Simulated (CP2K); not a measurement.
# PM6 run of C2H4ClSb (SMILES C=[CH][SbH][Cl])

What is the energy difference between two shapes of C2H4ClSb at PM6? 

The calculation is run with CP2K 2026.2.

4 further runs of the same task are left out: 1 that didn't finish, 3 set aside as unsound or not needed.

**1. The structure to begin with**

C2H4ClSb has 8 atoms, charge 0, and is taken as a singlet. As SMILES, `C=[CH][SbH][Cl]`. Geometry: a GFN2-xTB relaxation, a rough one for these elements and not checked as a minimum. This is one conformer, not always the lowest.

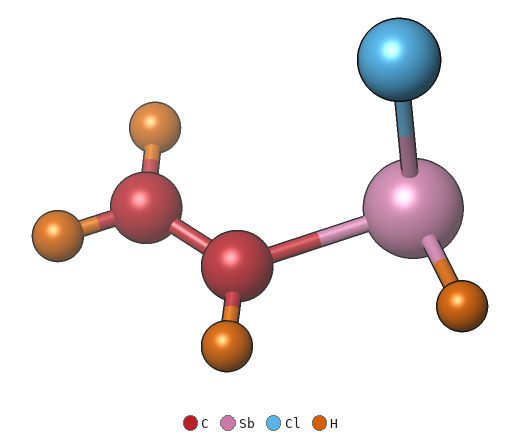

The structure, seen from a chosen angle (carbon red, antimony pink, chlorine blue, hydrogen orange).

**2. A single-point energy at PM6**

Input file molecule.xyz:

```xyz
8

C      0.033780     1.356020    -0.477020
C     -0.027410     0.417530     0.444330
Sb    -1.012870    -1.467190     0.116330
Cl     0.715870    -2.280050    -1.255550
H     -0.416860     1.231720    -1.449170
H      0.548560     2.291960    -0.315590
H      0.427340     0.556460     1.413750
H     -0.268400    -2.106450     1.522930
```

Input file qs.inp:

```
&GLOBAL
  PROJECT qs
  RUN_TYPE ENERGY
  PRINT_LEVEL MEDIUM
&END

&FORCE_EVAL
  METHOD QS
  &DFT
    &QS
      METHOD PM6
      EPS_DEFAULT 1.0E-10
      &SE
        &COULOMB
          CUTOFF [angstrom] 50
          RC_RANGE [angstrom] 0
        &END
        &EXCHANGE
          CUTOFF [angstrom] 50
          RC_RANGE [angstrom] 0
        &END
      &END
    &END
    &POISSON
      PERIODIC NONE
      POISSON_SOLVER ANALYTIC
    &END
    &SCF
      SCF_GUESS ATOMIC
      EPS_SCF 1.0E-07
      MAX_SCF 50
      &OT
        MINIMIZER DIIS
        PRECONDITIONER FULL_ALL
      &END
      &OUTER_SCF
        EPS_SCF 1.0E-07
        MAX_SCF 5
      &END
    &END
    &PRINT
      &MOMENTS
        PERIODIC F
        REFERENCE COM
        MAX_MOMENT 1
      &END
      &MO_CUBES
        NLUMO 5
        NHOMO -1
        WRITE_CUBE F
      &END
      &HIRSHFELD OFF
      &END
    &END
  &END
  &SUBSYS
    &CELL
      ABC 9.7 12.6 11
      PERIODIC NONE
    &END
    &TOPOLOGY
      COORD_FILE_NAME molecule.xyz
      COORD_FILE_FORMAT XYZ
      &CENTER_COORDINATES
      &END
    &END
  &END
&END
```

Launch:

```sh
OMP_NUM_THREADS=1 cp2k.psmp -i qs.inp -o qs.out
```

Output:

```text
CP2K| version string:                                       CP2K version 2026.2
[...]
 GLOBAL| Method name                                                        CP2K
[...]
 GLOBAL| Run type                                                         ENERGY
[...]
                             - Atoms:                                          8
[...]
                             - Spherical basis functions:                     30
[...]
 Number of electrons:                                                         24
[...]
     1 OT DIIS     0.15E+00    0.0     0.29439915       -21.5535208550 -2.16E+01
[...]
     6 OT DIIS     0.15E+00    0.0     0.00000003       -24.9647969284 -1.10E-12
  *** SCF run converged in     6 steps ***
  Core-core repulsion energy [eV]:                           1230.44424892732286
  Core Hamiltonian energy [eV]:                             -1081.47976709560817
  Two-electron integral energy [eV]:                        -1656.58230790186826
  Electronic energy [eV]:                                   -1909.77092104654230
  Total energy [eV]:                                         -679.32667211921944
  Atomic reference energy [eV]:                               679.67522534605610
  Heat of formation [kcal/mol]:                                 8.03782899626568
[...]
 SE_DIPOLE| Moment [Debye]          1.89962182      -1.18339009      -2.09098024
 SE_DIPOLE| Derivative [a.u.]       0.00000000       0.00000000       0.00000000
 *** WARNING in qs_scf_post_se.F:140 :: Printing of MO cube files not ***
 *** implemented for Semi-Empirical method.                           ***
 ENERGY| Total FORCE_EVAL ( QS ) energy [hartree]            -24.964796928383443
[...]
```

Run time: 1.4 s. Hardware: 1 thread of Intel Xeon 6975P-C (Granite Rapids), shared host; peak memory 0.19 GiB.

**3. The distorted shape at the same level**

Input file molecule.xyz:

```xyz
8

C      0.102878     1.389174    -0.421267
C      0.017677     0.478195     0.409379
Sb    -0.896800    -1.491600     0.192086
Cl     0.724113    -2.300314    -1.214963
H     -0.387397     1.234547    -1.440576
H      0.549202     2.352100    -0.389214
H      0.313607     0.537044     1.445866
H     -0.272189    -2.101241     1.518923
```

Input file gas.inp:

```
&FORCE_EVAL
    METHOD QUICKSTEP
    &DFT
        ! Quickstep
        &QS
            METHOD PM6
            EPS_DEFAULT 1.0E-10
            &SE
                &COULOMB
                    CUTOFF [angstrom] 50
                    RC_RANGE [angstrom] 0
                &END
                &EXCHANGE
                    CUTOFF [angstrom] 50
                    RC_RANGE [angstrom] 0
                &END
            &END
        &END
        &POISSON
            PERIODIC NONE
            POISSON_SOLVER ANALYTIC
        &END
        &SCF
            SCF_GUESS ATOMIC
            EPS_SCF 1.0E-07
            MAX_SCF 50
            &OT
                MINIMIZER DIIS
                PRECONDITIONER FULL_ALL
            &END
            &OUTER_SCF
                EPS_SCF 1.0E-07
                MAX_SCF 5
            &END
        &END
        &PRINT
            &MOMENTS
                PERIODIC F
                REFERENCE COM
                MAX_MOMENT 1
            &END
            &MO_CUBES
                NLUMO 5
                NHOMO -1
                WRITE_CUBE F
            &END
            &HIRSHFELD OFF
            &END
        &END
    &END
    ! atoms, cell and kinds
    &SUBSYS
        ! box in angstrom
        &CELL
            ABC 9.6 12.7 11
            PERIODIC NONE
        &END
        &TOPOLOGY
            COORD_FILE_NAME molecule.xyz
            COORD_FILE_FORMAT XYZ
            &CENTER_COORDINATES
            &END
        &END
    &END
&END
&GLOBAL
    PROJECT gas
    RUN_TYPE ENERGY
    PRINT_LEVEL MEDIUM
&END
```

Launch:

```sh
OMP_NUM_THREADS=1 cp2k.psmp gas.inp > gas.out
```

Output:

```text
CP2K| version string:                                       CP2K version 2026.2
[...]
 GLOBAL| Method name                                                        CP2K
[...]
 GLOBAL| Run type                                                         ENERGY
[...]
                             - Atoms:                                          8
[...]
                             - Spherical basis functions:                     30
[...]
 Number of electrons:                                                         24
[...]
     1 OT DIIS     0.15E+00    0.0     0.30280809       -21.4717168454 -2.15E+01
[...]
     6 OT DIIS     0.15E+00    0.0     0.00000004       -24.9404885335 -1.86E-12
  *** SCF run converged in     6 steps ***
  Core-core repulsion energy [eV]:                           1240.05711947123996
  Core Hamiltonian energy [eV]:                             -1081.86263744737425
  Two-electron integral energy [eV]:                        -1673.71937816059199
  Electronic energy [eV]:                                   -1918.72232652767048
  Total energy [eV]:                                         -678.66520705643052
  Atomic reference energy [eV]:                               679.67522534605610
  Heat of formation [kcal/mol]:                                23.29157692439109
[...]
 SE_DIPOLE| Moment [Debye]          1.68004253      -0.74181942      -2.21038915
 SE_DIPOLE| Derivative [a.u.]       0.00000000       0.00000000       0.00000000
 *** WARNING in qs_scf_post_se.F:140 :: Printing of MO cube files not ***
 *** implemented for Semi-Empirical method.                           ***
 ENERGY| Total FORCE_EVAL ( QS ) energy [hartree]            -24.940488533548553
[...]
```

It took 1.4 s on 1 thread of Intel Xeon 6975P-C (Granite Rapids), shared host; peak memory 0.19 GiB.

**4. What came out**

Level: PM6.

```
                              quantity          value
             first shape: total energy   -24.96480 Eh
            first shape: dipole moment         3.06 D
        first shape: heat of formation   8.0 kcal/mol
         distorted shape: total energy   -24.94049 Eh
        distorted shape: dipole moment         2.87 D
    distorted shape: heat of formation  23.3 kcal/mol
energy change with the atoms displaced       0.661 eV
```

What this shows: With the atoms displaced the energy rises by 0.66 eV (15.3 kcal/mol). The first shape isn't relaxed at this level, so the change isn't measured from a minimum.
